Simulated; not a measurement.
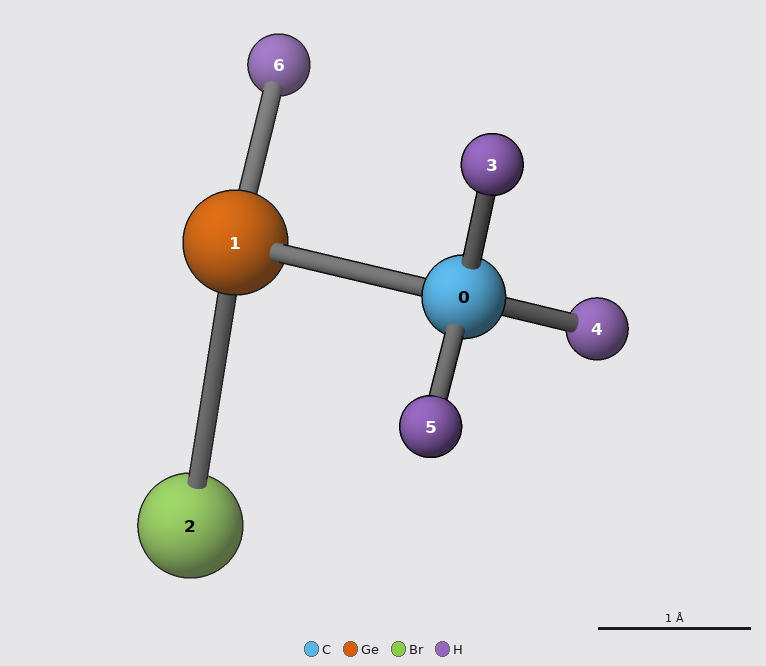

The structure as it stands in the input. Atoms are numbered from 0, in the order of the input.

Input:

```yaml
crystal:
  periodic: [false, false, false]
  atoms:
    - {symbol: C, position_ang: [-0.670201, 0.490923, -0.363954]}
    - {symbol: Ge, position_ang: [0.983361, -0.544949, -0.202820]}
    - {symbol: Br, position_ang: [0.555428, -2.337064, 1.211340]}
    - {symbol: H, position_ang: [-0.494884, 1.361244, -0.998072]}
    - {symbol: H, position_ang: [-0.976179, 0.820264, 0.631155]}
    - {symbol: H, position_ang: [-1.456101, -0.125338, -0.798284]}
    - {symbol: H, position_ang: [2.119776, 0.266921, 0.474935]}
basis:
  gaussian: {orbitals: "6-31G*"}
magnetization: {spin_polarized: true, initial_magnetization: 1}
hamiltonian: {xc: {name: r2SCAN}, dispersion: rvv10}
md: {timestep: 1 fs, n_steps: 20, ensemble: nvt_langevin, temperature: 1500, initial_velocities: maxwell_boltzmann, friction: 0.01, seed: 577}
```

It was started with:

```sh
dft run in.yaml --threads 4 --pin off --events-out ev --progress --plain --max-ram 10444MiB
```

What the program printed (its end):

```
mean field -127645.81227498 eV, -4690.8970796663 hartree, gradient 1.6e-5 eV, S^2 0.752661; 1 other end points of the search recorded, 0 dependent functions left out
the calculation of the forces begins
reference -127645.81228626 eV, -4690.8970800808 hartree; 39, 38 occupied and 54, 55 virtual orbitals, 1060 factors
md step    20: t =    20.00 fs  T =  1190.9 K  F+E_penalty+E_count = -127645.81227498 eV  E_kin = 1.077517 eV  (34 SCF iters)
Total energy: -127645.81228626 eV, -4690.8970800808 hartree
Atom 0 at    -0.603042     0.503462    -0.220715 Å, force     2.225952     1.206699    -1.958803 eV/Å
Atom 1 at     1.023919    -0.655496    -0.204045 Å, force     0.048156     1.414902    -0.356905 eV/Å
Atom 2 at     0.532284    -2.318982     1.218451 Å, force    -0.279928    -1.295764     0.855199 eV/Å
Atom 3 at    -0.388881     1.287773    -1.020923 Å, force    -0.235813    -0.710600     0.919749 eV/Å
Atom 4 at    -0.354199     0.963420     0.744769 Å, force    -1.268367    -0.127882     0.112361 eV/Å
Atom 5 at    -1.499574     0.004259    -0.527451 Å, force    -0.816667    -0.257877     0.754806 eV/Å
Atom 6 at     1.920494     0.274983     0.704487 Å, force     0.326667    -0.229478    -0.326407 eV/Å
Dipole moment:    -0.086405     0.371537    -0.255490 e Å
```

The run converged.

The run behind this (7 atoms in its input) took 28 s of wall time on 4 threads of AMD EPYC 9R45. The host was shared, so the time is rough. The program was a development build.
